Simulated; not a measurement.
# The (110) face of bcc Mo (6-atom slab): surface electronic structure, part 2 of 3

Wanted: the bands by layer, the work function or ionisation potential, and valence spectra of the (110) face of bcc Mo (6-atom slab).

DFT, PBEsol, plane-wave PAW, scalar-relativistic; PAW set soft_1.

So far, work function, upper face (eV): step 2 (relaxing the atoms) 4.62.

## 3. Bands by layer

This is the main run. States are solved along the surface zone's path and weighed by where they lie along the normal, since photoemission sees the top layers.

The input, input.yaml:

```yaml
crystal:
  lattice:
    - [3.147, 0.0, 0.0]
    - [1.5735, 2.2252650404, 0.0]
    - [0.0, 0.0, 25.126325202]
  atoms:
    - { symbol: Mo, position: [0.0, 0.0, 0.715579795] }
    - { symbol: Mo, position: [0.5, 0.0, 0.6323717354] }
    - { symbol: Mo, position: [0.0, 0.0, 0.544281546] }
    - { symbol: Mo, position: [0.5, 0.0, 0.455718454] }
    - { symbol: Mo, position: [0.0, 0.0, 0.3676282646] }
    - { symbol: Mo, position: [0.5, 0.0, 0.284420205] }
kpoints:
  mp_grid: { grid: [16, 16, 1] }
scf:
  occupations: { method: fermi_dirac, width: 0.05 }
  n_extra_bands: 8
hamiltonian:
  xc: pbesol
  pseudopotentials: { kind: paw, paw: { folder: soft_1 }, xc_functional: pbe }
output:
  forces: true
  write_potential: true
  volumetric_format: []
  dos:
    projected: true
    de: 0.05
    e_range: [-30, 12]
    method: { smearing: { sigma: 0.15, scheme: gaussian } }
  eigenstates:
    kpoints:
      - [0.5, 0.0, 0.0]
      - [0.45, 0.0, 0.0]
      - [0.4, 0.0, 0.0]
      - [0.35, 0.0, 0.0]
      - [0.3, 0.0, 0.0]
      - [0.25, 0.0, 0.0]
      # [... 30 more points ...]
      - [0.44444444, -0.44444444, 0.0]
      - [0.47222222, -0.47222222, 0.0]
    e_range: [-8.0, 4.0]
    unfold:
      supercell_matrix: [[1, 0, 0], [0, 1, 0], [0, 0, 1]]
      layers:
        axis: 3
        edges: [0.125225, 0.411673, 0.411773, 0.588226, 0.588326, 0.874775]
```

Launch:

```console
$ dft run input.yaml --threads 4 --pin off --max-ram 11264MiB --backend cpu --events-out ev --progress --plain --runs-dir out
```

Numbers of over 12 decimals in the logs are rounded to 6 here.

The program printed:

```text
[...]
Crystal: 6 atoms, lattice volume = 175.957 Å³
Basis set: ecut = 420 eV, 3497 PW (Γ), exchange–correlation on 48×40×360 points (8 copies of the dense FFT grid, shifted against one another)
Bands: 50, of which v1, the nominal top of the filled ones, is band 42 counted from 1 (41 counted from 0)
Symmetry: 8 space group operations
[...]
k-points: 73 of 256
[...]
SCF iter   1: F=—  HF=-29387.310505 eV  |F-HF|=—  |Δ(HF+E_count)|=         —  Δρ=7.92e-2  dr2=3.16e1  ethr=3.10e-3  ⟨swp⟩=9.4  Hψ=17854  notcnv=0
[...]
SCF iter  10: F=-29382.294455 eV  HF=-29382.294455 eV  |F-HF|=1.97e-8  |Δ(HF+E_count)|=   6.78e-8  Δρ=3.32e-6  dr2=2.17e-8  ethr=1.19e-10  ⟨swp⟩=17.6  Hψ=33344  notcnv=0
SCF 1 converged in 10 iterations: F = -29382.294455 eV  dr2 = 2.17e-8
[...]
NSCF: frozen V_eff on 38 k-points
[...]
SCF converged after 10 iterations
Free energy (F): -29382.294455 eV
[...]
Internal energy: -29382.255550 eV  (E = F + TS)
E sigma→0 (E₀):  -29382.275002 eV
Entropy (-TS):   -0.038904 eV (-6.484 meV/atom)
Fermi energy:    9.074359 eV
[...]
--- Forces (eV/Å), atoms counted from 1 ---
  atom   1  Mo     0.00000000     0.00000000     0.04204843
  atom   2  Mo     0.00000000     0.00000000    -0.04073210
  atom   3  Mo     0.00000000     0.00000000    -0.10180129
  atom   4  Mo     0.00000000     0.00000000     0.10180129
  atom   5  Mo     0.00000000     0.00000000     0.04073210
  atom   6  Mo     0.00000000     0.00000000    -0.04204843
  max |Σ_I F_I| component: 1.39e-17 eV/Å
--- Band table (eV; the first three rows and the last of 73) ---
  k-point 0: bands = [... 38 lower, 7.7346, 7.8059, 7.8328, 8.2641, 8.6066, 9.5011, 9.8367, 10.1656, ... 4 higher]
  k-point 1: bands = [... 38 lower, 7.7991, 7.8288, 7.8312, 8.2044, 8.3070, 9.2342, 9.4395, 9.5009, ... 4 higher]
  k-point 2: bands = [... 38 lower, 7.7525, 7.8023, 8.0926, 8.1236, 8.3400, 8.3461, 8.3913, 9.0511, ... 4 higher]
  k-point 72: bands = [... 38 lower, 7.6204, 7.7061, 8.0262, 8.0518, 8.1126, 8.9747, 9.8421, 10.0255, ... 4 higher]
```

Run time: 14 s. Hardware: 4 threads of Intel Xeon at 2.60GHz (Ice Lake), shared host; peak memory 0.86 GiB; 56 s of CPU time.

In the SCF lines HF is the Harris–Foulkes energy and dr2 the Hartree energy of the density residual, in eV; the loop may stop once dr2 is under the threshold and the program's other checks hold. Hψ counts applications of the Hamiltonian.

Numbers from this step:

* free energy: -29382.2945 eV
* energy at zero smearing: -29382.2750 eV
* smearing term TS: 0.03890 eV
* Fermi energy: 9.074 eV
* zero of energy: Fermi level
* share of occupied states in no projected shell: 0.0128 of the occupied states in the window
* DOS at the Fermi level: 4.688 states/eV/cell
* work function, upper face: 4.647 eV
* work function, lower face: 4.647 eV

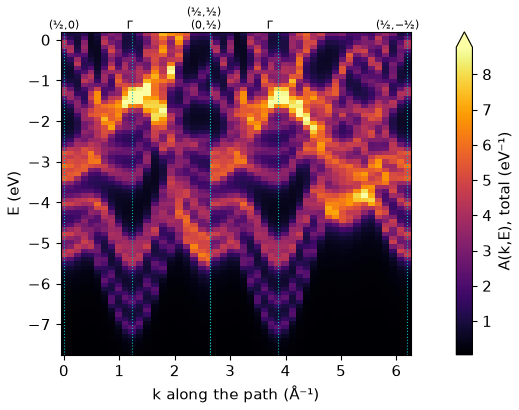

A(k,E), total over k along the path and E. Zero: Fermi level.

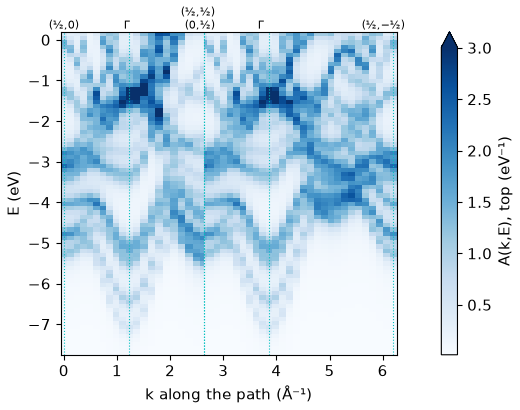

A(k,E), top over k along the path and E. Zero: Fermi level.

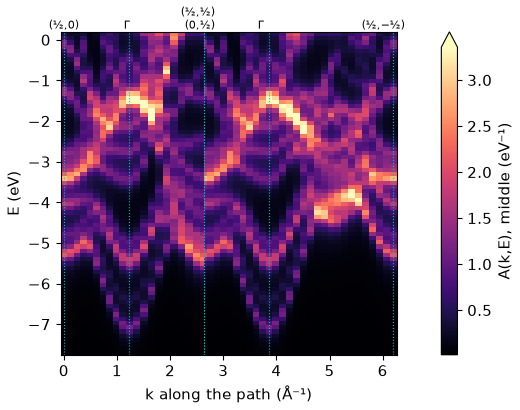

A(k,E), middle over k along the path and E. Zero: Fermi level.

Peaks of A(k,E) at the labelled points: for each region the eleven nearest the zero at most, each over 6 % of that point's highest, and the highest may be left out; weight and spread sum the levels within three half widths or 0.3 eV, so near peaks share levels. Peaks of the spectral function, the first 40 of 104 rows:

```
point  weight on  E (eV)  A (1/eV)  weight near the peak  rms spread of levels (eV)
(½,0)      total   -5.26      4.77                     2                          0
(½,0)      total   -4.78     4.905                     2                          0
(½,0)      total   -4.04     4.882                     2                          0
(½,0)      total   -3.38     5.697                     4                      0.151
(½,0)      total    -3.1     6.089                     6                      0.252
(½,0)      total    -2.8     5.473                     4                      0.158
(½,0)      total   -1.28     4.483                     2                          0
(½,0)      total    -0.1     4.514                     2                          0
(½,0)        top   -5.26     1.264                 0.499                          0
(½,0)        top   -4.78     1.941                 0.828                          0
(½,0)        top   -4.04     1.582                  0.65                          0
(½,0)        top    -3.1     2.317                  1.98                      0.228
(½,0)        top    -2.8      2.04                 1.593                      0.158
(½,0)        top   -1.28     1.432                 0.636                          0
(½,0)        top    -0.1     1.582                 0.704                          0
(½,0)     middle   -5.26      2.24                 1.001                          0
(½,0)     middle    -4.8     1.026                 0.344                          0
(½,0)     middle   -4.02     1.719                 0.699                          0
(½,0)     middle    -3.4     2.909                  1.54                      0.121
(½,0)     middle    -2.8     1.391                 0.813                      0.154
(½,0)     middle   -1.28     1.617                 0.727                          0
(½,0)     middle    -0.1     1.348                 0.591                          0
    Γ      total   -5.14     4.036                     4                      0.211
    Γ      total    -3.4     3.334                     2                      0.096
    Γ      total    -3.3     3.379                     2                      0.096
    Γ      total   -2.74     2.759                     1                          0
    Γ      total   -2.12     3.086                     1                          0
    Γ      total   -1.38     10.35                     7                      0.126
    Γ      total   -0.82     3.631                     4                      0.331
    Γ      total   -0.48     3.079                     2                      0.171
    Γ        top    -5.4     1.256                 1.345                      0.203
    Γ        top   -5.14     1.607                 1.345                      0.203
    Γ        top   -3.28     1.296                 0.729                      0.094
    Γ        top   -2.74      0.75                 0.251                          0
    Γ        top   -2.12     0.836                 0.242                          0
    Γ        top   -1.32     3.547                 2.424                      0.137
    Γ        top   -0.82     1.471                 1.706                      0.314
    Γ        top   -0.48     1.048                 0.765                      0.169
    Γ     middle   -5.42     1.867                 0.993                      0.077
    Γ     middle   -4.98     0.935                 0.889                      0.198
```

The DOS has structure finer than the step of the table below, so its rows give means over 1 eV, whole bins alone (the curve runs from -8.88 to -0.075 eV). Peaks (eV: height): total -4.0: 7.98, -2.9: 9.72, -1.8: 9.26, -0.8: 5.60; Mo 4d -4.0: 6.79, -2.9: 9.38, -1.8: 8.1; Mo 5s -4.8: 1.46, -1.8: 0.868, -0.7: 0.700; Mo 5p* -3.8: 0.163, -2.8: 0.173, -1.8: 0.293, -0.8: 0.267.

* holds the states left over by the projection beside any projected weight of its own. Table of DOS by E, zero at the Fermi level; means over each step; values in states/eV/cell:

```
E (eV)  total    Mo 4d   Mo 5s   Mo 5p*
    -8      0        0  2.1e-6        0
    -7  0.131  0.00107   0.128  0.00206
    -6  0.519   0.0535   0.450   0.0158
    -5   4.55     3.31    1.16   0.0755
    -4   7.26     6.16   0.955    0.142
    -3   8.58     8.24   0.189    0.155
    -2   7.36     6.60   0.550    0.206
    -1   5.64     4.75   0.651    0.240
```

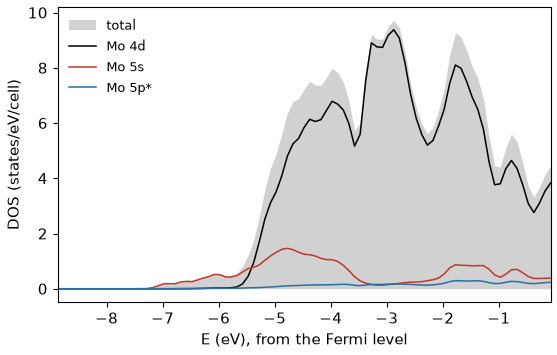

DOS, plotted against E.

Sums over each group's atoms; a table of it gives point samples, which can step over narrow peaks. Table of DOS of the group by E, zero at the Fermi level; 7 of 10 lines; values in states/eV:

```
E (eV)  other layers: Mo 4d  layer 3: Mo 4d  middle: Mo 4d  layer 2: Mo 4d  layer 1: Mo 4d  other layers: Mo 5s  layer 1: Mo 5s
    -8                    0               0              0               0               0                    0               0
    -7               2.4e-4          3.7e-5         3.7e-5          1.6e-4          8.4e-5               0.0336         0.00634
    -6              0.00827         0.00443        0.00443         0.00556         0.00272                0.160          0.0391
    -5                0.965           0.760          0.760           0.718           0.247                0.380           0.124
    -4                 2.29            1.02           1.02            1.24            1.04                0.385           0.257
    -3                 3.05            1.44           1.44            1.81            1.24               0.0593          0.0368
    -2                 2.01            1.19           1.19           0.915            1.09                0.150          0.0692
    -1                 1.46           0.479          0.479           0.484           0.973                0.181           0.127
```

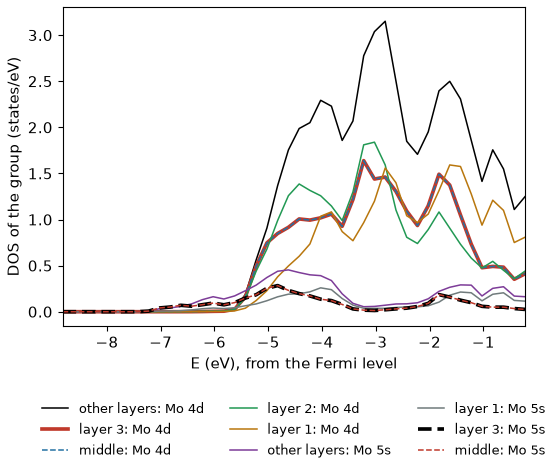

DOS of the group, plotted against E.

This run's widths, added to any smearing of the DOS itself: Gaussian 0.35 eV, Lorentzian 0.05 eV plus 0.08 an eV of depth. Intensity against binding energy, zero at the Fermi level; values in % of the maximum within 13 eV:

```
binding energy (eV)  21.2 eV  60 eV  250 eV  1486.7 eV  8047.8 eV
                 -1     1.37   1.42    1.39       1.40       1.59
                  0     25.9   27.8    26.4       26.2       29.0
                  1     58.4   63.0    59.5       59.1       68.3
                  2     81.5   82.8    82.1       82.5       86.0
                  3     99.4   99.0    99.4       99.5       91.4
                  4     73.2   73.7    74.1       75.6       91.7
                  5     38.2   37.4    39.2       41.6       66.6
                  6     5.13   5.41    5.66       6.59       19.4
                  7     1.71   1.83    1.90       2.22       6.72
                  8    0.910  0.925   0.947       1.01       1.87
```

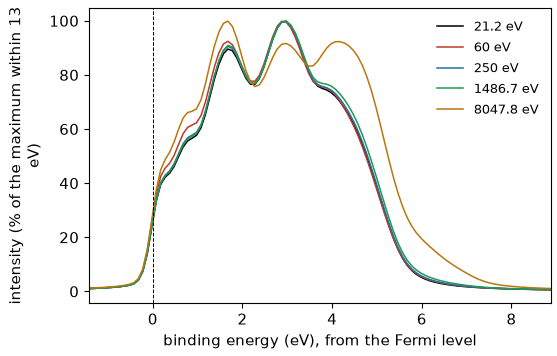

Intensity, plotted against binding energy.

Maxima picked by a test of local sharpness, so broad peaks and shoulders can be missing; peaks within 0.45 eV of a curve's cut are left out. Valence peaks, by row:

```
photon energy (eV)  binding energy (eV)  height (% of the maximum within 13 eV)  main shell  its share (%)
              21.2                 2.95                                     100       Mo 4d          99.95
              21.2                  1.7                                   89.71       Mo 4d          99.88
                60                  2.9                                     100       Mo 4d          99.63
                60                 1.65                                   92.48       Mo 4d          98.88
               250                 2.95                                     100       Mo 4d          99.59
               250                  1.7                                   90.66       Mo 4d          98.77
              1487                 2.95                                     100       Mo 4d          98.98
              1487                  1.7                                   91.06       Mo 4d          96.97
              8048                 4.15                                   92.36       Mo 4d          63.15
              8048                 2.95                                   91.71       Mo 4d          89.89
              8048                 1.65                                     100       Mo 4d          73.13
```

The planar mean, electrostatic potential oscillates, so the rows of the table below give means over windows of 2.16 Å about each position, cut where the curve ends. Its maxima inside the range that stand out by 2 % of the span (Å: eV): 8.2: -3.61, 10.3: -2.33, 12.6: -2.08, 14.8: -2.33, 16.9: -3.61. Its minima: 7.1: -22.7, 9.2: -23.1, 11.4: -23.0, 13.7: -23.0, 15.9: -23.1, 18.0: -22.7.

From the Fermi level. The planar mean, electrostatic potential by z; means over each step:

```
z (Å)  planar mean, electrostatic potential (eV)
 1.08                                       4.65
 3.24                                       4.63
 5.40                                       2.02
 7.56                                      -13.2
 9.72                                      -12.8
11.88                                      -12.6
14.04                                      -12.8
16.20                                      -13.3
18.36                                      -11.5
20.52                                       4.26
22.68                                       4.65
24.84                                       4.65
```

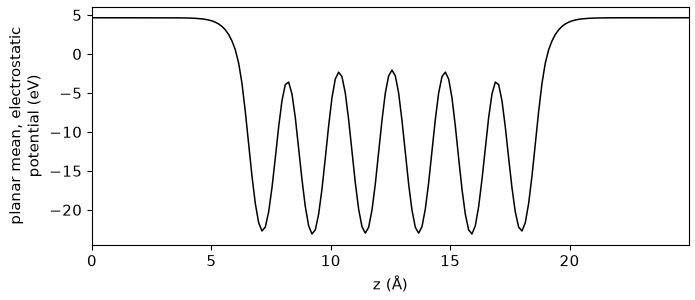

Planar mean, electrostatic potential against z.

Shapes are the site's partial DOS without matrix elements, which overweights lines from ligand s bands. Table of intensity, Mo L-beta2 by emission energy less the core level's binding energy, zero at the Fermi level; read off at these points:

```
emission energy less the core level's binding energy (eV)  intensity, Mo L-beta2 (% of the unpolarised maximum)
                                                    -8.50                                                  6.76
                                                    -8.00                                                  8.35
                                                    -7.50                                                  10.6
                                                    -7.00                                                  13.9
                                                    -6.50                                                  19.0
                                                    -6.00                                                  27.0
                                                    -5.50                                                  39.1
                                                    -5.00                                                  54.6
                                                    -4.50                                                  70.5
                                                    -4.00                                                  83.9
                                                    -3.50                                                  93.9
                                                    -3.00                                                  99.5
                                                    -2.78                                                 100.0
                                                    -2.50                                                  99.1
                                                    -2.00                                                  94.7
                                                    -1.50                                                  86.5
                                                    -1.00                                                  73.8
                                                    -0.50                                                  58.7
                                                     0.00                                                  42.7
                                                     0.50                                                  28.8
                                                     1.00                                                  19.5
```

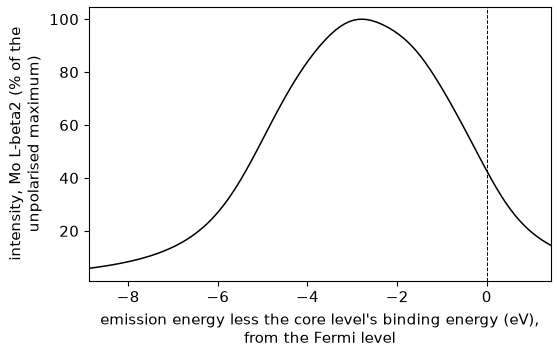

Intensity, Mo L-beta2, plotted against emission energy less the core level's binding energy.

[end of part 2 of 3]

[Logs are printed without paths, hosts, clocks, repeated set-up lines and the standing remarks that a program may print on its own settings, such as how far it seeks lower states.]

[Hosts, paths, dates, database ids (printed as entryN), source tags and the programs' standing remarks are cut or masked in the printed files.]

[Maps of the electrostatic potential energy from the program leave out the sawtooth potential of an applied field or a dipole correction, so their vacuum need not be flat; work functions include it.]
